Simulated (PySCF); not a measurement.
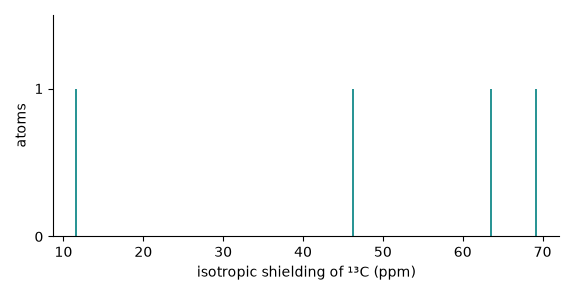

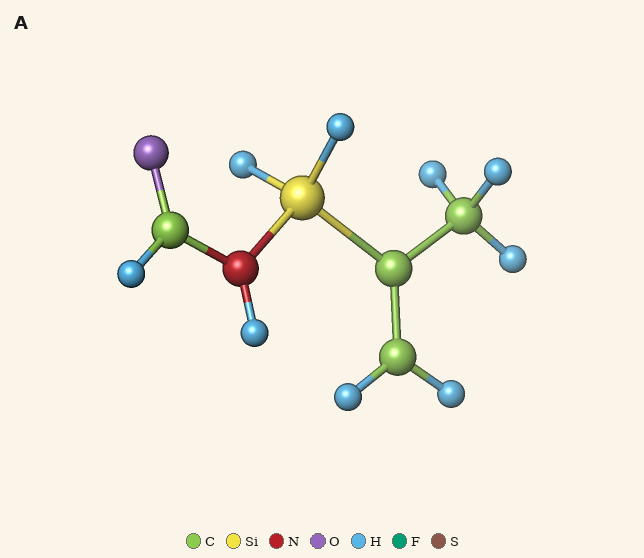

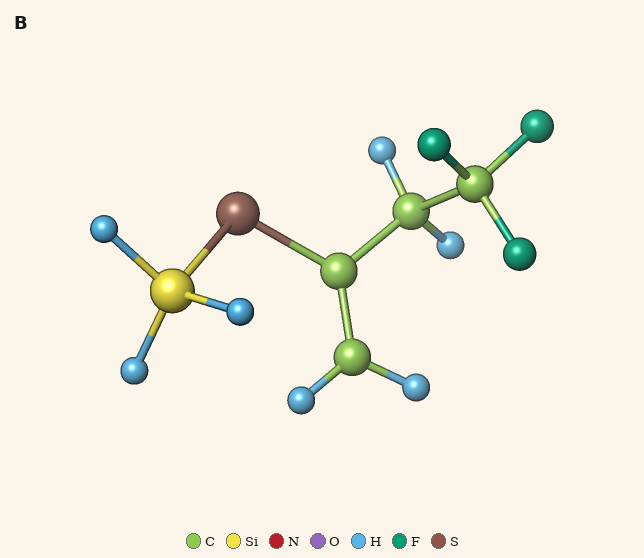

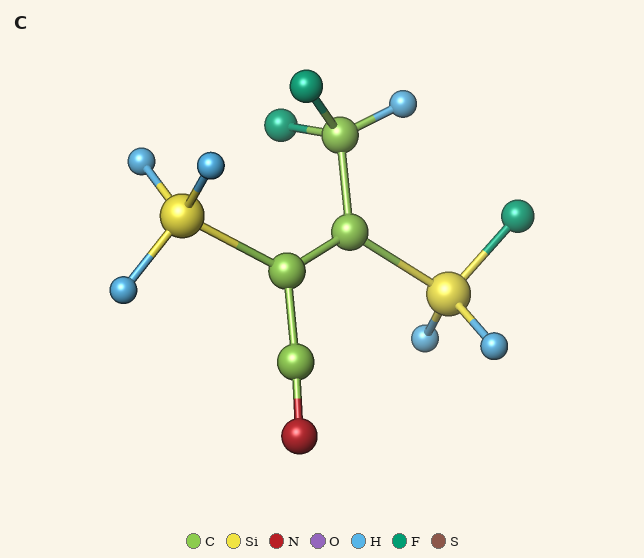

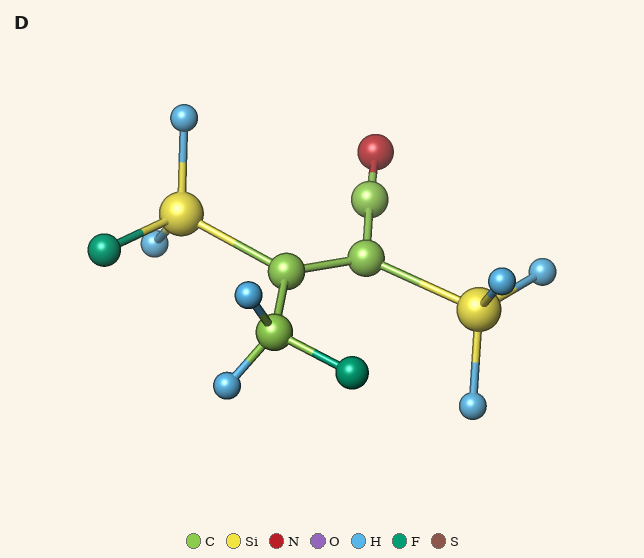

The sticks are computed shieldings of one of the molecules, for one fixed geometry (GFN2-xTB) with near-equal lines merged to their mean. Low shielding means a high chemical shift. Method: GIAO PBE0/pcSseg-1 NMR shielding, non-relativistic, gas phase (PySCF 2.14.0).

> Which molecule gives this pattern?

C, `N#C/C([SiH3])=C(\[SiH2]F)C(F)F`. Its 4 C atoms give lines at 11.6, 46.3, 63.6, 69.2 ppm.

The geometry is semi-empirical. Around Si such bond lengths and angles can be off by a tenth of an ångström or more and by several degrees, and values that hang on the shape move with them.

Time and hardware: 4 timed runs behind this (PBE0/pcSseg-1 NMR shielding; inputs of 16 atoms) took 45 to 87 s of wall time each, on one thread of Arm Neoverse N1. The hosts were shared with other jobs, which can slow a run.
